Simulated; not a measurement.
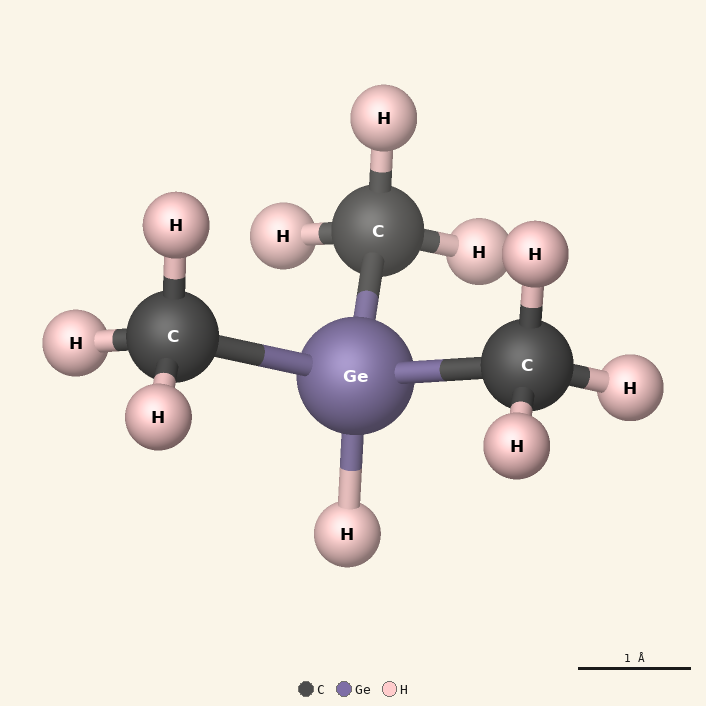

The picture shows the input geometry.

Input file:

```yaml
crystal:
  periodic: [false, false, false]
  atoms:
    - {symbol: C, position_ang: [-0.906948, 1.089890, -1.189931]}
    - {symbol: Ge, position_ang: [-0.380342, 0.011898, 0.355545]}
    - {symbol: C, position_ang: [1.255888, 0.736863, 1.146130]}
    - {symbol: C, position_ang: [-0.088725, -1.842742, -0.195016]}
    - {symbol: H, position_ang: [-1.822443, 0.700783, -1.638551]}
    - {symbol: H, position_ang: [-1.081879, 2.126306, -0.896619]}
    - {symbol: H, position_ang: [-0.119925, 1.074848, -1.946608]}
    - {symbol: H, position_ang: [-1.512267, 0.053691, 1.409951]}
    - {symbol: H, position_ang: [2.068167, 0.718065, 0.416726]}
    - {symbol: H, position_ang: [1.559373, 0.148607, 2.013680]}
    - {symbol: H, position_ang: [1.105683, 1.769090, 1.466663]}
    - {symbol: H, position_ang: [-0.996444, -2.263793, -0.630398]}
    - {symbol: H, position_ang: [0.706602, -1.894521, -0.941312]}
    - {symbol: H, position_ang: [0.200260, -2.458285, 0.658439]}
basis:
  gaussian: {orbitals: "6-31G*"}
hamiltonian: {xc: {name: PBE}, dispersion: d3bj}
md: {timestep: 0.5 fs, n_steps: 30, ensemble: nve, temperature: 1000, initial_velocities: maxwell_boltzmann, seed: 359}
```

Command:

```sh
dft run in.yaml --threads 4 --pin off --events-out ev --progress --plain --max-ram 10444MiB
```

Result (its end):

```
mean field -59771.08877232 eV, -2196.5469980837 hartree, gradient 1.9e-5 eV, S^2 0.000000; 1 other end points of the search recorded, 0 dependent functions left out
the calculation of the forces begins
reference -59771.08880267 eV, -2196.5469991991 hartree; 30, 30 occupied and 70, 70 virtual orbitals, 1312 factors
md step    30: t =    15.00 fs  T =   646.5 K  F+E_penalty+E_count = -59771.35749131 eV  E_kin = 1.002764 eV  conserved = -59770.35472729 eV  (27 SCF iters)
Total energy: -59771.35752166 eV, -2196.5568744397 hartree
Atom 0 at    -0.983030     0.959615    -1.247111 Å, force     0.489457    -0.525160     0.050541 eV/Å
Atom 1 at    -0.391117     0.082854     0.357302 Å, force     0.440995    -1.660689     0.731529 eV/Å
Atom 2 at     1.296152     0.543137     1.219180 Å, force     1.559715     0.397955    -0.108717 eV/Å
Atom 3 at    -0.003672    -1.832967    -0.198754 Å, force    -0.471897     1.777051     0.095003 eV/Å
Atom 4 at    -1.697198     0.293964    -1.668752 Å, force    -1.482266    -0.886534    -0.160393 eV/Å
Atom 5 at    -1.473995     1.886038    -1.022666 Å, force    -0.035367     1.054567    -0.266999 eV/Å
Atom 6 at    -0.254928     0.907711    -2.044574 Å, force     0.871456     0.931290    -0.264066 eV/Å
Atom 7 at    -1.511070     0.232821     1.413889 Å, force    -0.287214    -0.133548     0.118412 eV/Å
Atom 8 at     2.028514     0.709318     0.350739 Å, force    -0.513054    -0.149232     1.138041 eV/Å
Atom 9 at     1.683087    -0.317310     1.854613 Å, force    -0.461964     0.654895    -0.734922 eV/Å
Atom 10 at     1.310342     1.449146     1.878680 Å, force    -0.125711    -0.360683    -0.512594 eV/Å
Atom 11 at    -0.819214    -2.222483    -0.746702 Å, force    -1.533308    -0.604845    -0.721416 eV/Å
Atom 12 at     0.782252    -1.790286    -0.922456 Å, force     1.153453     0.165853    -0.631993 eV/Å
Atom 13 at     0.249009    -2.542525     0.548049 Å, force     0.395705    -0.660920     1.267575 eV/Å
Dipole moment:     0.049795     0.031035    -0.149266 e Å
```

Self-consistency was reached.

Timing: a run of the calculation behind this (14 atoms in its input) needed 24 s of wall time on 4 threads of Intel Xeon Platinum 8488C. The host was shared, and the program was a development build.
